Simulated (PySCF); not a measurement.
# C₂HFNSe radical: EPR parameters

What do calculations give for the EPR parameters of C₂HFNSe radical (`[N]=CC(F)=[Se]`)?

Programs: PySCF 2.14.0, with routines of our own; each step states its level. All values are computed. Atoms count from 0.

## 1. The starting structure

6 atoms, charge 0, multiplicity 2; geometry from: GFN2-xTB.

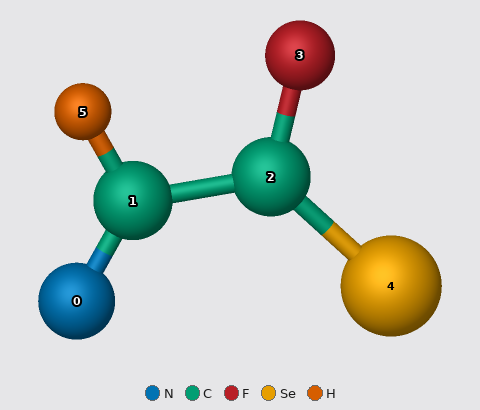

The starting geometry (nitrogen blue, carbon teal, fluorine red, selenium amber, hydrogen orange).

## 2. EPR parameters: PBE0/pcH-1 Se:dyall-v2z, spin–orbit

The job: settings as JSON, then the geometry in Å.

```
{"job": {"kind": "hepr", "xc": "PBE0", "basis": {"default": "pcH-1", "Se": "dyall-v2z"}, "rel": "so"}, "charge": 0, "multiplicity": 2}
N     -1.164930    -1.319387     0.505480
C     -0.771808    -0.235964     0.092807
C      0.623925     0.213241    -0.089938
F      0.693351     1.457753    -0.564712
Se     2.089725    -0.678409     0.238500
H     -1.467140     0.564755    -0.203711
```

Method: PBE0/pcH-1 Se:dyall-v2z EPR parameters from three collinear SCF solutions, X2C with spin-orbit coupling, screened-nuclear two-electron part, Gaussian nuclei, gas phase.

Launch:

```
> OMP_NUM_THREADS=1 python heavy_run.py task.json out
```

One launch serves the whole session: the jobs run in the order shown.

The program printed:

```text
spin-free SCF
coarse grid: 30584 points
cycle   1  E = -2660.7455250886  dE =  6.931e-01  |g| = 4.563e-01  |ddm| = 1.835e+00
cycle   2  E = -2660.4044028790  dE =  3.411e-01  |g| = 9.684e-01  |ddm| = 1.035e+00
cycle   3  E = -2660.8361335949  dE = -4.317e-01  |g| = 1.479e-01  |ddm| = 8.087e-01
cycle   4  E = -2660.8402917946  dE = -4.158e-03  |g| = 8.991e-02  |ddm| = 1.699e-01
cycle   5  E = -2660.8436294190  dE = -3.338e-03  |g| = 1.294e-02  |ddm| = 8.794e-02
cycle   6  E = -2660.8437602531  dE = -1.308e-04  |g| = 8.045e-03  |ddm| = 2.054e-02
cycle   7  E = -2660.8438305793  dE = -7.033e-05  |g| = 5.183e-03  |ddm| = 1.198e-02
cycle   8  E = -2660.8438785904  dE = -4.801e-05  |g| = 2.543e-03  |ddm| = 1.010e-02
cycle   9  E = -2660.8439206356  dE = -4.205e-05  |g| = 1.702e-03  |ddm| = 1.306e-02
cycle  10  E = -2660.8439471837  dE = -2.655e-05  |g| = 1.118e-03  |ddm| = 1.351e-02
cycle  11  E = -2660.8439567261  dE = -9.542e-06  |g| = 6.467e-04  |ddm| = 8.350e-03
final grid: 63464 points
cycle  12  E = -2660.8440734413  dE = -1.969e-06  |g| = 8.043e-04  |ddm| = 2.466e-03
cycle  13  E = -2660.8440742832  dE = -8.419e-07  |g| = 1.157e-03  |ddm| = 2.299e-03
cycle  14  E = -2660.8440751458  dE = -8.627e-07  |g| = 4.570e-04  |ddm| = 1.288e-03
cycle  15  E = -2660.8440759421  dE = -7.963e-07  |g| = 3.362e-04  |ddm| = 1.512e-03
cycle  16  E = -2660.8440766199  dE = -6.778e-07  |g| = 2.568e-04  |ddm| = 1.640e-03
cycle  17  E = -2660.8440775256  dE = -9.057e-07  |g| = 1.502e-04  |ddm| = 3.979e-03
cycle  18  E = -2660.8440775939  dE = -6.828e-08  |g| = 5.803e-05  |ddm| = 9.000e-04
cycle  19  E = -2660.8440776136  dE = -1.970e-08  |g| = 3.473e-05  |ddm| = 3.743e-04
cycle  20  E = -2660.8440776190  dE = -5.343e-09  |g| = 1.186e-05  |ddm| = 2.548e-04
converged SCF energy = -2660.8440776190
two-component SCF, magnetisation along principal axis 1
cycle   1  E = -2660.7887396594  dE = -2.661e+03  |FDS-SDF| = 1.945e+01
cycle   2  E = -2660.9083687755  dE = -1.196e-01  |FDS-SDF| = 8.773e-02
cycle   3  E = -2660.9085362287  dE = -1.675e-04  |FDS-SDF| = 4.853e-03
cycle   4  E = -2660.9085771015  dE = -4.087e-05  |FDS-SDF| = 2.933e-03
cycle   5  E = -2660.9085922886  dE = -1.519e-05  |FDS-SDF| = 2.300e-03
cycle   6  E = -2660.9086069505  dE = -1.466e-05  |FDS-SDF| = 1.107e-03
cycle   7  E = -2660.9086099302  dE = -2.980e-06  |FDS-SDF| = 8.095e-04
cycle   8  E = -2660.9086110892  dE = -1.159e-06  |FDS-SDF| = 2.391e-04
cycle   9  E = -2660.9086111968  dE = -1.076e-07  |FDS-SDF| = 1.779e-04
cycle  10  E = -2660.9086112312  dE = -3.441e-08  |FDS-SDF| = 5.064e-05
cycle  11  E = -2660.9086112413  dE = -1.010e-08  |FDS-SDF| = 3.294e-05
converged, E = -2660.9086112413
two-component SCF, magnetisation along principal axis 2
cycle   1  E = -2660.7887396594  dE = -2.661e+03  |FDS-SDF| = 1.945e+01
cycle   2  E = -2660.9083685660  dE = -1.196e-01  |FDS-SDF| = 8.773e-02
cycle   3  E = -2660.9085358911  dE = -1.673e-04  |FDS-SDF| = 4.852e-03
cycle   4  E = -2660.9085766890  dE = -4.080e-05  |FDS-SDF| = 2.933e-03
cycle   5  E = -2660.9085918377  dE = -1.515e-05  |FDS-SDF| = 2.299e-03
cycle   6  E = -2660.9086064721  dE = -1.463e-05  |FDS-SDF| = 1.109e-03
cycle   7  E = -2660.9086094578  dE = -2.986e-06  |FDS-SDF| = 8.110e-04
cycle   8  E = -2660.9086106321  dE = -1.174e-06  |FDS-SDF| = 2.436e-04
cycle   9  E = -2660.9086107482  dE = -1.161e-07  |FDS-SDF| = 1.827e-04
cycle  10  E = -2660.9086107877  dE = -3.954e-08  |FDS-SDF| = 5.523e-05
cycle  11  E = -2660.9086108007  dE = -1.298e-08  |FDS-SDF| = 3.428e-05
converged, E = -2660.9086108007
two-component SCF, magnetisation along principal axis 3
cycle   1  E = -2660.7887396594  dE = -2.661e+03  |FDS-SDF| = 1.945e+01
cycle   2  E = -2660.9083684870  dE = -1.196e-01  |FDS-SDF| = 8.773e-02
cycle   3  E = -2660.9085357296  dE = -1.672e-04  |FDS-SDF| = 4.851e-03
cycle   4  E = -2660.9085764875  dE = -4.076e-05  |FDS-SDF| = 2.932e-03
cycle   5  E = -2660.9085916240  dE = -1.514e-05  |FDS-SDF| = 2.299e-03
cycle   6  E = -2660.9086062567  dE = -1.463e-05  |FDS-SDF| = 1.109e-03
cycle   7  E = -2660.9086092515  dE = -2.995e-06  |FDS-SDF| = 8.124e-04
cycle   8  E = -2660.9086104338  dE = -1.182e-06  |FDS-SDF| = 2.451e-04
cycle   9  E = -2660.9086105524  dE = -1.185e-07  |FDS-SDF| = 1.841e-04
cycle  10  E = -2660.9086105931  dE = -4.078e-08  |FDS-SDF| = 5.632e-05
cycle  11  E = -2660.9086106068  dE = -1.364e-08  |FDS-SDF| = 3.462e-05
converged, E = -2660.9086106068

g tensor 1.95577 2.00554 2.02358   isotropic 1.99496

Hyperfine (MHz)
atom isotope      a_iso        A1        A2        A3
  0    14N       20.68     -28.69     -10.76     101.48
  1    13C      -74.27     -96.69     -73.83     -52.31
  2    13C      154.41     138.31     162.35     162.57
  3    19F       16.96     -29.32      14.58      65.63
  4   77Se       -8.81     -96.35      19.20      50.73
  5     1H      245.26     238.70     243.09     253.98

Field gradients (au) and densities at the nuclei (bohr^-3)
atom        Vxx        Vyy        Vzz        centre      nuclear mean
  0 N      0.3442     0.6257    -0.9699        206.152        206.147
  1 C     -0.0225    -0.2407     0.2632        126.282        126.279
  2 C      0.1769     0.2074    -0.3843        126.320        126.317
  3 F     -0.9211    -1.8115     2.7326        451.776        451.757
  4 Se     3.1987     3.3452    -6.5440      36604.284      36556.035
  5 H     -0.1295    -0.1480     0.2774          0.458          0.458
without picture change
  4 Se                          -6.7547                     58353.167
```

Run time: 2.9 min. Hardware: 1 thread of Arm Neoverse N1, shared host; peak memory 0.81 GiB.

In short:

```csv
quantity,value
g(iso),1.9950
```

Mulliken spin populations:

```csv
atom,value (e)
N0,1.02
C1,-0.21
C2,0.18
F3,0.01
Se4,-0.12
H5,0.13
```

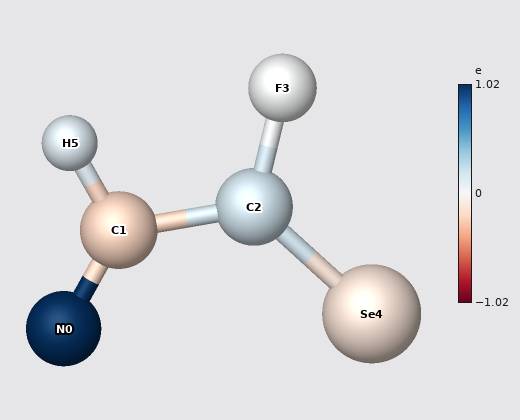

Mulliken spin populations, as colours on the atoms.

## 3. EPR parameters: PBE0/pcH-1 Se:dyall-v2z, spin-free

The job: settings as JSON, then the geometry in Å.

```
{"job": {"kind": "hepr", "xc": "PBE0", "basis": {"default": "pcH-1", "Se": "dyall-v2z"}, "rel": "sf"}, "charge": 0, "multiplicity": 2}
N     -1.164930    -1.319387     0.505480
C     -0.771808    -0.235964     0.092807
C      0.623925     0.213241    -0.089938
F      0.693351     1.457753    -0.564712
Se     2.089725    -0.678409     0.238500
H     -1.467140     0.564755    -0.203711
```

Method: PBE0/pcH-1 Se:dyall-v2z EPR parameters from three collinear SCF solutions, X2C without spin-orbit coupling, Gaussian nuclei, gas phase.

The program printed:

```text
spin-free SCF
coarse grid: 30584 points
cycle   1  E = -2660.7455250886  dE =  6.931e-01  |g| = 4.563e-01  |ddm| = 1.835e+00
cycle   2  E = -2660.4044028790  dE =  3.411e-01  |g| = 9.684e-01  |ddm| = 1.035e+00
cycle   3  E = -2660.8361335949  dE = -4.317e-01  |g| = 1.479e-01  |ddm| = 8.087e-01
cycle   4  E = -2660.8402917946  dE = -4.158e-03  |g| = 8.991e-02  |ddm| = 1.699e-01
cycle   5  E = -2660.8436294190  dE = -3.338e-03  |g| = 1.294e-02  |ddm| = 8.794e-02
cycle   6  E = -2660.8437602531  dE = -1.308e-04  |g| = 8.045e-03  |ddm| = 2.054e-02
cycle   7  E = -2660.8438305793  dE = -7.033e-05  |g| = 5.183e-03  |ddm| = 1.198e-02
cycle   8  E = -2660.8438785904  dE = -4.801e-05  |g| = 2.543e-03  |ddm| = 1.010e-02
cycle   9  E = -2660.8439206356  dE = -4.205e-05  |g| = 1.702e-03  |ddm| = 1.306e-02
cycle  10  E = -2660.8439471837  dE = -2.655e-05  |g| = 1.118e-03  |ddm| = 1.351e-02
cycle  11  E = -2660.8439567261  dE = -9.542e-06  |g| = 6.467e-04  |ddm| = 8.350e-03
final grid: 63464 points
cycle  12  E = -2660.8440734413  dE = -1.969e-06  |g| = 8.043e-04  |ddm| = 2.466e-03
cycle  13  E = -2660.8440742832  dE = -8.419e-07  |g| = 1.157e-03  |ddm| = 2.299e-03
cycle  14  E = -2660.8440751458  dE = -8.627e-07  |g| = 4.570e-04  |ddm| = 1.288e-03
cycle  15  E = -2660.8440759421  dE = -7.963e-07  |g| = 3.362e-04  |ddm| = 1.512e-03
cycle  16  E = -2660.8440766199  dE = -6.778e-07  |g| = 2.568e-04  |ddm| = 1.640e-03
cycle  17  E = -2660.8440775256  dE = -9.057e-07  |g| = 1.502e-04  |ddm| = 3.979e-03
cycle  18  E = -2660.8440775939  dE = -6.828e-08  |g| = 5.803e-05  |ddm| = 9.000e-04
cycle  19  E = -2660.8440776136  dE = -1.970e-08  |g| = 3.473e-05  |ddm| = 3.743e-04
cycle  20  E = -2660.8440776190  dE = -5.343e-09  |g| = 1.186e-05  |ddm| = 2.548e-04
converged SCF energy = -2660.8440776190
two-component SCF, magnetisation along principal axis 1
cycle   1  E = -2660.8440776189  dE = -2.661e+03  |FDS-SDF| = 1.677e-05
cycle   2  E = -2660.8440776189  dE =  4.229e-11  |FDS-SDF| = 2.468e-05
converged, E = -2660.8440776189
two-component SCF, magnetisation along principal axis 2
cycle   1  E = -2660.8440776189  dE = -2.661e+03  |FDS-SDF| = 1.677e-05
cycle   2  E = -2660.8440776188  dE =  6.548e-11  |FDS-SDF| = 2.468e-05
converged, E = -2660.8440776188
two-component SCF, magnetisation along principal axis 3
cycle   1  E = -2660.8440776189  dE = -2.661e+03  |FDS-SDF| = 1.677e-05
cycle   2  E = -2660.8440776188  dE =  6.730e-11  |FDS-SDF| = 2.468e-05
converged, E = -2660.8440776188

g tensor 2.00215 2.00222 2.00223   isotropic 2.00220

Hyperfine (MHz)
atom isotope      a_iso        A1        A2        A3
  0    14N       20.39     -29.39     -11.17     101.74
  1    13C      -74.49     -96.61     -74.12     -52.74
  2    13C      154.58     138.83     162.24     162.67
  3    19F       22.27     -19.51      24.60      61.73
  4   77Se        6.90    -110.04      56.37      74.38
  5     1H      245.17     238.67     243.08     253.77

Field gradients (au) and densities at the nuclei (bohr^-3)
atom        Vxx        Vyy        Vzz        centre      nuclear mean
  0 N      0.3434     0.6273    -0.9707        206.153        206.148
  1 C     -0.0226    -0.2406     0.2633        126.282        126.279
  2 C      0.1797     0.2063    -0.3860        126.320        126.318
  3 F     -0.9182    -1.8133     2.7315        451.777        451.757
  4 Se     3.2005     3.3742    -6.5746      36601.526      36553.276
  5 H     -0.1295    -0.1480     0.2774          0.458          0.458
without picture change
  4 Se                          -6.7849                     58353.605
```

Run time: 67 s. Hardware: 1 thread of Arm Neoverse N1, shared host; peak memory 0.77 GiB.

Key values:

```csv
quantity,value
g(iso),2.0022
```

## 4. EPR parameters: PBE0/pcH-1 Se:dyall-v2z, non-relativistic

The job: settings as JSON, then the geometry in Å.

```
{"job": {"kind": "hepr", "xc": "PBE0", "basis": {"default": "pcH-1", "Se": "dyall-v2z"}, "rel": "nr"}, "charge": 0, "multiplicity": 2}
N     -1.164930    -1.319387     0.505480
C     -0.771808    -0.235964     0.092807
C      0.623925     0.213241    -0.089938
F      0.693351     1.457753    -0.564712
Se     2.089725    -0.678409     0.238500
H     -1.467140     0.564755    -0.203711
```

Level: PBE0/pcH-1 Se:dyall-v2z EPR parameters from three collinear SCF solutions, non-relativistic, Gaussian nuclei, gas phase.

The program printed:

```text
non-relativistic SCF
coarse grid: 30584 points
cycle   1  E = -2632.2306569450  dE = -1.742e+01  |g| = 1.478e+00  |ddm| = 1.881e+00
cycle   2  E = -2631.9922317984  dE =  2.384e-01  |g| = 9.920e-01  |ddm| = 8.977e-01
cycle   3  E = -2632.0111791776  dE = -1.895e-02  |g| = 7.758e-01  |ddm| = 1.242e+00
cycle   4  E = -2632.3188309527  dE = -3.077e-01  |g| = 2.527e-01  |ddm| = 7.997e-01
cycle   5  E = -2632.3382991591  dE = -1.947e-02  |g| = 5.562e-02  |ddm| = 1.989e-01
cycle   6  E = -2632.3390052034  dE = -7.060e-04  |g| = 3.102e-02  |ddm| = 5.481e-02
cycle   7  E = -2632.3393647004  dE = -3.595e-04  |g| = 5.080e-03  |ddm| = 2.496e-02
cycle   8  E = -2632.3394020253  dE = -3.732e-05  |g| = 3.916e-03  |ddm| = 9.229e-03
cycle   9  E = -2632.3394377022  dE = -3.568e-05  |g| = 2.630e-03  |ddm| = 9.026e-03
cycle  10  E = -2632.3394697260  dE = -3.202e-05  |g| = 1.529e-03  |ddm| = 1.088e-02
cycle  11  E = -2632.3394951229  dE = -2.540e-05  |g| = 8.570e-04  |ddm| = 1.453e-02
cycle  12  E = -2632.3395010413  dE = -5.918e-06  |g| = 6.467e-04  |ddm| = 6.130e-03
final grid: 63464 points
cycle  13  E = -2632.3394849398  dE = -1.472e-06  |g| = 6.575e-04  |ddm| = 2.331e-03
cycle  14  E = -2632.3394856907  dE = -7.508e-07  |g| = 9.560e-04  |ddm| = 2.156e-03
cycle  15  E = -2632.3394863258  dE = -6.351e-07  |g| = 3.453e-04  |ddm| = 1.081e-03
cycle  16  E = -2632.3394868075  dE = -4.817e-07  |g| = 3.130e-04  |ddm| = 1.083e-03
cycle  17  E = -2632.3394878804  dE = -1.073e-06  |g| = 2.852e-04  |ddm| = 3.653e-03
cycle  18  E = -2632.3394881186  dE = -2.383e-07  |g| = 7.973e-05  |ddm| = 1.716e-03
cycle  19  E = -2632.3394881557  dE = -3.709e-08  |g| = 5.891e-05  |ddm| = 5.412e-04
cycle  20  E = -2632.3394881706  dE = -1.487e-08  |g| = 2.222e-05  |ddm| = 4.234e-04
cycle  21  E = -2632.3394881714  dE = -7.985e-10  |g| = 1.159e-05  |ddm| = 6.613e-05
converged SCF energy = -2632.3394881714
two-component SCF, magnetisation along principal axis 1
cycle   1  E = -2632.3394881713  dE = -2.632e+03  |FDS-SDF| = 1.639e-05
cycle   2  E = -2632.3394881715  dE = -1.160e-10  |FDS-SDF| = 2.031e-05
converged, E = -2632.3394881715
two-component SCF, magnetisation along principal axis 2
cycle   1  E = -2632.3394881714  dE = -2.632e+03  |FDS-SDF| = 1.639e-05
cycle   2  E = -2632.3394881714  dE = -5.093e-11  |FDS-SDF| = 2.031e-05
converged, E = -2632.3394881714
two-component SCF, magnetisation along principal axis 3
cycle   1  E = -2632.3394881714  dE = -2.632e+03  |FDS-SDF| = 1.639e-05
cycle   2  E = -2632.3394881714  dE = -4.866e-11  |FDS-SDF| = 2.031e-05
converged, E = -2632.3394881714

Hyperfine (MHz)
atom isotope      a_iso        A1        A2        A3
  0    14N       20.35     -29.38     -11.29     101.73
  1    13C      -74.13     -96.20     -73.78     -52.42
  2    13C      153.54     137.97     161.26     161.40
  3    19F       21.63     -19.45      24.48      59.85
  4   77Se        0.12    -109.27      46.19      63.44
  5     1H      245.21     238.71     243.10     253.81

Field gradients (au) and densities at the nuclei (bohr^-3)
atom        Vxx        Vyy        Vzz        centre      nuclear mean
  0 N      0.3434     0.6293    -0.9727        204.362        204.356
  1 C     -0.0229    -0.2406     0.2635        125.480        125.477
  2 C      0.1813     0.2066    -0.3879        125.515        125.513
  3 F     -0.9146    -1.8147     2.7293        445.254        445.228
  4 Se     2.9649     3.2306    -6.1956      26787.076      26766.701
  5 H     -0.1295    -0.1480     0.2775          0.458          0.458
```

It took 54 s on 1 thread of Arm Neoverse N1, shared host; peak memory 0.74 GiB.

## 5. Summary of results

```
                                                  quantity                                        value
      g(iso) (step 2, PBE0/pcH-1 Se:dyall-v2z, spin–orbit)                                       1.9950
      a(iso) (step 2, PBE0/pcH-1 Se:dyall-v2z, spin–orbit)  1H H5 245.3, 13C C2 154.4, 13C C1 -74.3 MHz
       g(iso) (step 3, PBE0/pcH-1 Se:dyall-v2z, spin-free)                                       2.0022
       a(iso) (step 3, PBE0/pcH-1 Se:dyall-v2z, spin-free)  1H H5 245.2, 13C C2 154.6, 13C C1 -74.5 MHz
a(iso) (step 4, PBE0/pcH-1 Se:dyall-v2z, non-relativistic)  1H H5 245.2, 13C C2 153.5, 13C C1 -74.1 MHz
```

What this shows: Without spin-orbit coupling g stays near the free electron's, so those rows hold no g shift.
